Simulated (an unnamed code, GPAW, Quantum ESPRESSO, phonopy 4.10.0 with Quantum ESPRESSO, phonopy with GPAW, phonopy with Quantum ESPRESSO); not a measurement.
## SrSc (Pm-3m): zone-centre modes from displaced atoms

Wanted: relaxed cell and Γ modes of SrSc (Pm-3m), from more than one program.

Main program and level: Quantum ESPRESSO 7.5; DFT LDA, scalar-relativistic, plane waves, JTH PAW pseudopotentials (first level).

The structure was built from a prototype and need not be the compound's stable phase.

## Step 1: Set-up

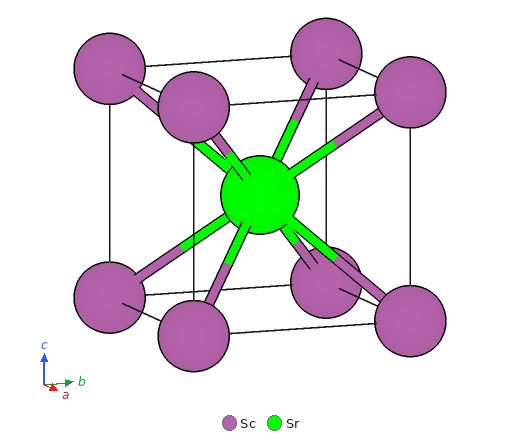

The cell as given, slightly off an axis (scandium purple, strontium green). Some periodic images of atoms are drawn too.

## Step 2: A first look

A cheap run with smearing and empty bands tells whether the crystal has a gap, which sets the smearing width and the k meshes later on.

This step: DFT PBEsol, scalar-relativistic, plane waves, PAW; PAW set soft_1 (unnamed code).

input.yaml

```yaml
crystal:
  lattice:
    - [4.23582358, 0.0, 0.0]
    - [0.0, 4.23582358, 0.0]
    - [0.0, 0.0, 4.23582358]
  atoms:
    - { symbol: Sc, position: [0.0, 0.0, 0.0] }
    - { symbol: Sr, position: [0.5, 0.5, 0.5] }
kpoints:
  mp_grid: { grid: [4, 4, 4] }
hamiltonian:
  xc: pbesol
  pseudopotentials: { kind: paw, paw: { folder: soft_1 }, xc_functional: pbe }
scf:
  occupations: { method: gaussian, width: 0.1 }
output:
  forces: true
  stress: true
  eigenvalues: true
```

On the command line:

```bash
$ dft run input.yaml --threads 4 --pin off --max-ram 9216MiB --backend cpu --events-out ev --progress --plain --runs-dir out
```

Numbers of over 12 decimals in the logs are rounded to 6 here.

Output:

```text
Engine: dft, aarch64-unknown-linux-gnu
Pseudopotentials: kind: paw
Pseudopotential: Sc, paw, valence charge 11, recommended cutoff 420 eV (normal), soft_1/Sc.paw
Pseudopotential: Sr, paw, valence charge 10, recommended cutoff 420 eV (normal), soft_1/Sr.paw
Functional definition: PBEsol
  exchange = pbesol_x
  correlation = pbesol_c
Crystal: 2 atoms, lattice volume = 76.000 Å³
Basis set: ecut = 420 eV, 1503 PW (Γ), exchange–correlation on 60×60×60 points (8 copies of the dense FFT grid, shifted against one another)
Bands: 15, of which v1, the nominal top of the filled ones, is band 11 counted from 1 (10 counted from 0)
Symmetry: 48 space group operations
Space group: Pm-3m (ITA 221), of the structure as read, at distance tolerance 4.2e-5 Å
k-points: 10 of 64
Non-local potential: Sc, projectors of the file, l = 0: 3, l = 1: 2, l = 2: 3, l = 3: 1
Non-local potential: Sr, projectors of the file, l = 0: 3, l = 1: 2, l = 2: 2
[...]
E_ewald      = -1365.692360
  E_core_change = 0.263373  (= ΣΔE_core)
  E_smearing   = -0.018125  (= −TS)
  E_closure    = 0.000000  (closes the sum)
  Σ components = -5602.690998   (vs F -5602.690998, Δ=0.00e0)
--- Forces (eV/Å), atoms counted from 1 ---
  atom   1  Sc     0.00000000    -0.00000000    -0.00000000
  atom   2  Sr    -0.00000000     0.00000000    -0.00000000
  max |Σ_I F_I| component: 7.23e-31 eV/Å
--- Stress (GPa, compression-positive) ---
       -2.450110       0.000000       0.000000
        0.000000      -2.450110       0.000000
        0.000000       0.000000      -2.450110
  P = ⅓ Tr σ = -2.4501 GPa (-24.501 kbar)
--- Band table (eV; the first three rows and the last of 10) ---
  k-point 0: bands = [... 7 lower, -10.9556, 2.2808, 5.8675, 5.8675, 7.6552, 7.6552, 7.6552, 9.6043]
  k-point 1: bands = [... 7 lower, -10.9508, 2.9335, 5.8577, 6.1919, 7.5315, 7.5315, 7.7630, 8.8530]
  k-point 2: bands = [... 7 lower, -10.9460, 4.5200, 4.6240, 6.7046, 7.4237, 7.4237, 7.8818, 8.2791]
  k-point 9: bands = [... 7 lower, -11.0583, 6.5438, 6.5438, 6.5438, 6.6037, 6.6037, 6.6037, 8.2529]
[key lines of the parts left out:]
SCF converged after 8 iterations
Free energy (F): -5602.690998 eV
Fermi energy:    6.527076 eV
```

Elapsed: 0.41 s, on 4 threads of Arm Neoverse V2, shared host; peak memory 0.31 GiB; 1.1 s of CPU time.

Worked out from the results:

```
pressure          : -2.450 GPa
volume per atom   : 38.00 Å³
gap on the k-mesh : 0 eV
```

No gap opens on this mesh, so smearing is kept; the start stands at -2.5 GPa.

## Step 3: Relaxing the cell, Quantum ESPRESSO LDA

A level has its own equilibrium cell, which is sought here; levels that aren't relaxed below take the first one's cell. Plane waves with JTH PAW potentials: the basis doesn't move with the atoms and converges with the cutoff.

This step: DFT LDA, scalar-relativistic, plane waves, JTH PAW pseudopotentials (Quantum ESPRESSO 7.5).

relax.py

```python
import os
import numpy as np
from ase.io import read, write
from ase.calculators.espresso import Espresso, EspressoProfile
from ase.constraints import FixSymmetry
from ase.optimize import BFGS
from ase.filters import FrechetCellFilter

def calculator(label):
    return Espresso(profile=EspressoProfile(command='mpirun -n 4 pw.x -nk 4', pseudo_dir=os.path.abspath('pseudo')), directory=label,
                    pseudopotentials={'Sc': 'Sc.upf', 'Sr': 'Sr.upf'}, kpts=(10, 10, 10),
                    input_data=dict(ecutwfc=54.0, ecutrho=270.0, occupations='smearing', smearing='fd', degauss=0.00735, conv_thr=1e-10,
                                    mixing_beta=0.7, electron_maxstep=200, tprnfor=True, tstress=True, disk_io='none'))

atoms = read('POSCAR')
atoms.set_constraint(FixSymmetry(atoms, symprec=1e-3))
atoms.calc = calculator('relax')
opt = BFGS(FrechetCellFilter(atoms), trajectory='relax.traj')
if not opt.run(fmax=0.002, steps=80):
    raise RuntimeError('relaxation not converged')
print('cell', atoms.cell.cellpar().round(4), 'volume per atom', round(atoms.get_volume() / len(atoms), 4))
```

POSCAR

```
Sc Sr
 1.0000000000000000
     4.2358235799999999    0.0000000000000000    0.0000000000000000
     0.0000000000000000    4.2358235799999999    0.0000000000000000
     0.0000000000000000    0.0000000000000000    4.2358235799999999
 Sc  Sr 
   1   1
Direct
  0.0000000000000000  0.0000000000000000  0.0000000000000000
  0.5000000000000000  0.5000000000000000  0.5000000000000000
```

On the command line:

```bash
$ python relax.py
```

Output:

```text
[clock times left out]
Step          Energy          fmax
BFGS:    0    -5526.171875        0.792073
BFGS:    1    -5526.197372        0.720942
BFGS:    2    -5526.304712        0.122515
BFGS:    3    -5526.307672        0.013414
BFGS:    4    -5526.307680        0.000443
cell [ 4.0072  4.0072  4.0072 90.     90.     90.    ] volume per atom 32.1723
```

Hardware: 4 MPI ranks.

Step by step:

```csv
step,energy less that of the first step (eV),volume (Å³)
1,0.0000,76.00
2,-0.0255,74.72
3,-0.1328,62.91
4,-0.1358,64.50
5,-0.1358,64.34
```

```csv
"conventional cell, symmetrised",before,after,change
a (Å),4.236,4.007,-5.4 %
b (Å),4.236,4.007,-5.4 %
c (Å),4.236,4.007,-5.4 %
volume (Å³/atom),38.00,32.17,-15.3 %
```

The relaxed structure:

```xyz
2
Lattice="4.0072 0.0000 0.0000 0.0000 4.0072 0.0000 0.0000 0.0000 4.0072" Properties=species:S:1:pos:R:3 pbc="T T T"
Sc    0.0000    0.0000    0.0000
Sr    2.0036    2.0036    2.0036
```

Worked out from the results:

| Quantity | Value |
| --- | --- |
| volume per atom | 32.17 Å³ |

The cutoff is raised for this step, since the stress converges more slowly than the forces and a low one would shrink the cell.

## Step 4: Displaced cells, Quantum ESPRESSO LDA (own cell)

At the zone centre all cells move alike, so single atoms of the unit cell are moved, by 0.03 Å along the few directions that symmetry leaves unlike.

forces.py

```python
import os
import numpy as np
from ase.io import read, write
from ase.calculators.espresso import Espresso, EspressoProfile
from glob import glob

def calculator(label):
    return Espresso(profile=EspressoProfile(command='mpirun -n 4 pw.x -nk 4', pseudo_dir=os.path.abspath('pseudo')), directory=label,
                    pseudopotentials={'Sc': 'Sc.upf', 'Sr': 'Sr.upf'}, kpts=(10, 10, 10),
                    input_data=dict(ecutwfc=40.0, ecutrho=200.0, occupations='smearing', smearing='fd', degauss=0.00735, conv_thr=1e-10,
                                    mixing_beta=0.7, electron_maxstep=200, tprnfor=True, tstress=False, disk_io='none'))

forces = []
for name in sorted(glob('POSCAR-*')):
    atoms = read(name, format='vasp')
    atoms.calc = calculator(name.replace('POSCAR', 'disp'))
    forces.append(atoms.get_forces())
    print(name, 'energy', round(atoms.get_potential_energy(), 6), 'eV  largest force', round(float(abs(forces[-1]).max()), 5), 'eV/A', flush=True)
np.save('forces.npy', np.array(forces))
```

POSCAR

```
Sc Sr
 1.0000000000000000
     4.0071664000000009    0.0000000000000000    0.0000000000000000
     0.0000000000000000    4.0071664000000009    0.0000000000000000
     0.0000000000000000    0.0000000000000000    4.0071664000000009
 Sc  Sr 
   1   1
Direct
  0.0000000000000000  0.0000000000000000  0.0000000000000000
  0.5000000000000000  0.5000000000000000  0.5000000000000000
```

displace.py

```python
import phonopy
from phonopy.interface.calculator import read_crystal_structure, write_supercells_with_displacements

cell, info = read_crystal_structure('POSCAR', interface_mode='vasp')
ph = phonopy.Phonopy(cell, supercell_matrix=[1, 1, 1], primitive_matrix='P')
ph.generate_displacements(distance=0.03)
write_supercells_with_displacements('vasp', ph.supercell, ph.supercells_with_displacements)
ph.save('phonopy_disp.yaml')
print(len(ph.supercells_with_displacements), 'displaced supercells of', len(ph.supercell), 'atoms')
```

On the command line:

```bash
$ python displace.py
$ python forces.py
```

Output:

```text
POSCAR-001 energy -5526.300183 eV  largest force 0.0854 eV/A
POSCAR-002 energy -5526.300183 eV  largest force 0.08546 eV/A
```

The largest force component is 0.085 eV/Å. The forces are taken at 40 Ry, well under the cutoff of the relaxation, so they carry a larger basis error.

## Step 5: From forces to phonons, Quantum ESPRESSO LDA (own cell)

Forces over shifts give the constants, symmetry fills in the rest, and the drift of the forces is removed so that the acoustic modes vanish at Γ.

phonons.py

```python
import numpy as np
import phonopy

ph = phonopy.load('phonopy_disp.yaml', produce_fc=False, is_nac=False)
f = np.load('forces.npy')
ph.forces = f - f.mean(axis=1, keepdims=True)
ph.produce_force_constants()
ph.symmetrize_force_constants()
ph.run_qpoints([[0, 0, 0]])
print('THz', np.round(ph.qpoints.frequencies[0], 3))
ph.set_irreps([0, 0, 0], degeneracy_tolerance=0.05)
ph.show_irreps()
```

On the command line:

```bash
$ python phonons.py
```

Output:

```text
THz [-0.    0.    0.    4.84  4.84  4.84]

-------------------------------
  Irreducible representations
-------------------------------
q-point: [0. 0. 0.]
Point group: m-3m
Point group at q-point: m-3m

Original rotation matrices:

     1         2         3         4         5         6
 --------  --------  --------  --------  --------  --------
  1  0  0  -1  0  0   0 -1  0   0  1  0  -1  0  0   1  0  0
  0  1  0   0 -1  0   1  0  0  -1  0  0   0 -1  0   0  1  0
  0  0  1   0  0 -1   0  0  1   0  0 -1   0  0  1   0  0 -1

     7         8         9        10        11        12
 --------  --------  --------  --------  --------  --------
  0  1  0   0 -1  0   1  0  0  -1  0  0   0 -1  0   0  1  0
 -1  0  0   1  0  0   0 -1  0   0  1  0  -1  0  0   1  0  0
  0  0  1   0  0 -1   0  0 -1   0  0  1   0  0 -1   0  0  1

    13        14        15        16        17        18
 --------  --------  --------  --------  --------  --------
 -1  0  0   1  0  0   0  1  0   0 -1  0   0  0  1   0  0 -1
  0  1  0   0 -1  0   1  0  0  -1  0  0   1  0  0  -1  0  0
  0  0 -1   0  0  1   0  0 -1   0  0  1   0  1  0   0 -1  0

    19        20        21        22        23        24
 --------  --------  --------  --------  --------  --------
  0  0  1   0  0 -1   0  0  1   0  0 -1   0  0  1   0  0 -1
  0 -1  0   0  1  0  -1  0  0   1  0  0   0  1  0   0 -1  0
  1  0  0  -1  0  0   0 -1  0   0  1  0  -1  0  0   1  0  0

    25        26        27        28        29        30
 --------  --------  --------  --------  --------  --------
  0  0 -1   0  0  1   0  0 -1   0  0  1   0  0 -1   0  0  1
  1  0  0  -1  0  0   0 -1  0   0  1  0  -1  0  0   1  0  0
  0 -1  0   0  1  0  -1  0  0   1  0  0   0  1  0   0 -1  0

    31        32        33        34        35        36
 --------  --------  --------  --------  --------  --------
  0  0 -1   0  0  1   0  1  0   0 -1  0   1  0  0  -1  0  0
[...]
37        38        39        40        41        42
 --------  --------  --------  --------  --------  --------
[...]
43        44        45        46        47        48
 --------  --------  --------  --------  --------  --------
[...]
Transformation matrix:

 1.000  0.000  0.000
 0.000  1.000  0.000
 0.000  0.000  1.000

Rotation matrices after transformation matrix:

     E         i        C4        S4       C4^2       sgh
 --------  --------  --------  --------  --------  --------
[...]
C4        S4       C4^2       sgh       C2        sgd
 --------  --------  --------  --------  --------  --------
[...]
C4^2       sgh       C2        sgd       C3        S6
 --------  --------  --------  --------  --------  --------
[...]
C2        sgd       C3        S6        C4        S4
 --------  --------  --------  --------  --------  --------
[...]
C3        S6        C2        sgd       C3        S6
 --------  --------  --------  --------  --------  --------
[...]
C4        S4        C3        S6        C4        S4
 --------  --------  --------  --------  --------  --------
[...]
0  1  0   0 -1  0   0  0  1   0  0 -1   0  0  1   0  0 -1
  1  0  0  -1  0  0   1  0  0  -1  0  0   0 -1  0   0  1  0

    C3        S6        C2        sgd       C3        S6
 --------  --------  --------  --------  --------  --------
  0 -1  0   0  1  0  -1  0  0   1  0  0   0 -1  0   0  1  0
  0  0  1   0  0 -1   0  0  1   0  0 -1   0  0 -1   0  0  1
 -1  0  0   1  0  0   0  1  0   0 -1  0   1  0  0  -1  0  0

    C2        sgd       C3        S6        C4        S4
 --------  --------  --------  --------  --------  --------
 -1  0  0   1  0  0   0  1  0   0 -1  0   1  0  0  -1  0  0
  0  0 -1   0  0  1   0  0 -1   0  0  1   0  0 -1   0  0  1
  0 -1  0   0  1  0  -1  0  0   1  0  0   0  1  0   0 -1  0

Character table:

  1 (  -0.000): T1u
    ( 3,   0.0) ( 3, 180.0) ( 1,   0.0) ( 1, 180.0) ( 1, 180.0) ( 1,   0.0)
    ( 1,   0.0) ( 1, 180.0) ( 1, 180.0) ( 1,   0.0) ( 1, 180.0) ( 1,   0.0)
    ( 1, 180.0) ( 1,   0.0) ( 1, 180.0) ( 1,   0.0) ( 0,   0.0) ( 0,   0.0)
    ( 1, 180.0) ( 1,   0.0) ( 0,   0.0) ( 0,   0.0) ( 1,   0.0) ( 1, 180.0)
    ( 0,   0.0) ( 0,   0.0) ( 1, 180.0) ( 1,   0.0) ( 0,   0.0) ( 0,   0.0)
    ( 1,   0.0) ( 1, 180.0) ( 0,   0.0) ( 0,   0.0) ( 1,   0.0) ( 1, 180.0)
    ( 0,   0.0) ( 0,   0.0) ( 1, 180.0) ( 1,   0.0) ( 0,   0.0) ( 0,   0.0)
    ( 1, 180.0) ( 1,   0.0) ( 0,   0.0) ( 0,   0.0) ( 1,   0.0) ( 1, 180.0)

  4 (   4.840): T1u
    ( 3,   0.0) ( 3, 180.0) ( 1,   0.0) ( 1, 180.0) ( 1, 180.0) ( 1,   0.0)
    ( 1,   0.0) ( 1, 180.0) ( 1, 180.0) ( 1,   0.0) ( 1, 180.0) ( 1,   0.0)
    ( 1, 180.0) ( 1,   0.0) ( 1, 180.0) ( 1,   0.0) ( 0,   0.0) ( 0,   0.0)
    ( 1, 180.0) ( 1,   0.0) ( 0,   0.0) ( 0,   0.0) ( 1,   0.0) ( 1, 180.0)
    ( 0,   0.0) ( 0,   0.0) ( 1, 180.0) ( 1,   0.0) ( 0,   0.0) ( 0,   0.0)
    ( 1,   0.0) ( 1, 180.0) ( 0,   0.0) ( 0,   0.0) ( 1,   0.0) ( 1, 180.0)
    ( 0,   0.0) ( 0,   0.0) ( 1, 180.0) ( 1,   0.0) ( 0,   0.0) ( 0,   0.0)
    ( 1, 180.0) ( 1,   0.0) ( 0,   0.0) ( 0,   0.0) ( 1,   0.0) ( 1, 180.0)
```

Worked out from the results:

- highest optical zone-centre mode (no LO-TO term): 161.4 cm⁻¹
- lowest optical zone-centre mode: 161.4 cm⁻¹

No LO-TO term; unit eigenvectors of the mass-weighted matrix. The modes at Γ (shares of kinetic energy by element, %):

```csv
mode,frequency (cm⁻¹),symmetry,Sc %,Sr %
1,0.0,T1u,34,66
2,0.0,T1u,34,66
3,0.0,T1u,34,66
4,161.4,T1u,66,34
5,161.4,T1u,66,34
6,161.4,T1u,66,34
```

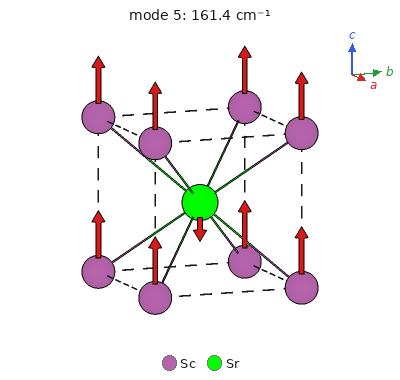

Displacement patterns of mode 5 at Γ; arrows are exaggerated. Some periodic images of atoms are drawn too.

The lowest optical mode at Γ lies at 161 cm⁻¹.

## Step 6: The level's own cell, GPAW LDA

A level has its own equilibrium cell, which is sought here; levels that aren't relaxed below take the first one's cell. Plane waves don't move with the atoms and converge with the cutoff; the PAW setups add fixed atomic parts.

This step: DFT LDA, scalar-relativistic, plane waves, GPAW PAW setups (GPAW 26.7.0).

relax.py

```python
import os
import numpy as np
from ase.io import read, write
from gpaw import GPAW, PW, FermiDirac
from ase.constraints import FixSymmetry
from ase.optimize import BFGS
from ase.filters import FrechetCellFilter

def calculator(label):
    return GPAW(mode=PW(650), xc='LDA', kpts={'size': (10, 10, 10), 'gamma': True}, occupations=FermiDirac(0.1),
                convergence={'forces': 1e-4, 'density': 1e-7}, maxiter=200, txt=label + '.txt')

atoms = read('POSCAR')
atoms.set_constraint(FixSymmetry(atoms, symprec=1e-3))
atoms.calc = calculator('relax')
opt = BFGS(FrechetCellFilter(atoms), trajectory='relax.traj')
if not opt.run(fmax=0.002, steps=80):
    raise RuntimeError('relaxation not converged')
print('cell', atoms.cell.cellpar().round(4), 'volume per atom', round(atoms.get_volume() / len(atoms), 4))
```

POSCAR is that of step 4.

On the command line:

```bash
$ mpirun -n 4 gpaw python relax.py
```

Output:

```text
[clock times left out]
Step          Energy          fmax
BFGS:    0       -6.356996        0.043081
BFGS:    1       -6.357075        0.038043
BFGS:    2       -6.357393        0.000219
cell [ 4.0177  4.0177  4.0177 90.     90.     90.    ] volume per atom 32.4273
cell [ 4.0177  4.0177  4.0177 90.     90.     90.    ] volume per atom 32.4273
cell [ 4.0177  4.0177  4.0177 90.     90.     90.    ] volume per atom 32.4273
cell [ 4.0177  4.0177  4.0177 90.     90.     90.    ] volume per atom 32.4273
```

The steps of the relaxation:

```csv
step,energy less that of the first step (eV),volume (Å³)
1,0.0000,64.34
2,-0.0001,64.40
3,-0.0004,64.85
```

```csv
"conventional cell, symmetrised",before,after,change
a (Å),4.007,4.018,+0.3 %
b (Å),4.007,4.018,+0.3 %
c (Å),4.007,4.018,+0.3 %
volume (Å³/atom),32.17,32.43,+0.8 %
```

Final coordinates:

```
Sc Sr
1.0
     4.01772    0.00000    0.00000
     0.00000    4.01772    0.00000
     0.00000    0.00000    4.01772
Sc Sr
1 1
Direct
  0.00000 0.00000 0.00000
  0.50000 0.50000 0.50000
```

Numbers from this step:

- volume per atom: 32.43 Å³

Its volume is 0.8 % above that of the first level. The cutoff is raised for this step, since the stress converges more slowly than the forces and a low one would shrink the cell.

## Step 7: Forces on displaced atoms, GPAW LDA (own cell)

forces.py

```python
import os
import numpy as np
from ase.io import read, write
from gpaw import GPAW, PW, FermiDirac
from glob import glob
from ase.parallel import parprint, world

def calculator(label):
    return GPAW(mode=PW(500), xc='LDA', kpts={'size': (10, 10, 10), 'gamma': True}, occupations=FermiDirac(0.1),
                convergence={'forces': 1e-4, 'density': 1e-7}, maxiter=200, txt=label + '.txt')

forces = []
for name in sorted(glob('POSCAR-*')):
    atoms = read(name, format='vasp')
    atoms.calc = calculator(name.replace('POSCAR', 'disp'))
    forces.append(atoms.get_forces())
    parprint(name, 'energy', round(atoms.get_potential_energy(), 6), 'eV  largest force', round(float(abs(forces[-1]).max()), 5), 'eV/A', flush=True)
if world.rank == 0:
    np.save('forces.npy', np.array(forces))
```

POSCAR

```
Sc Sr
 1.0000000000000000
     4.0177242000000000    0.0000000000000000    0.0000000000000000
     0.0000000000000000    4.0177242000000000    0.0000000000000000
     0.0000000000000000    0.0000000000000000    4.0177242000000000
 Sc  Sr 
   1   1
Direct
  0.0000000000000000  0.0000000000000000  0.0000000000000000
  0.5000000000000000  0.5000000000000000  0.5000000000000000
```

displace.py is that of step 4.

On the command line:

```bash
$ python displace.py
$ mpirun -n 4 gpaw python forces.py
```

Output:

```text
POSCAR-001 energy -6.286639 eV  largest force 0.08506 eV/A
POSCAR-002 energy -6.286639 eV  largest force 0.08506 eV/A
```

Worked out from the results:

* net force left over, by displaced cell: 0, 0 eV/Å

The largest force component is 0.085 eV/Å.

(Part 1 of 2 ends here.)

[Host names and launcher messages were left out of these logs when they were recorded.]

[Logs are printed without paths, hosts, clocks, repeated set-up lines and the standing remarks that a program may print on its own settings, such as how far it seeks lower states.]

[Hosts, paths, dates, database ids (printed as entryN), source tags and the programs' standing remarks are cut or masked in the printed files.]
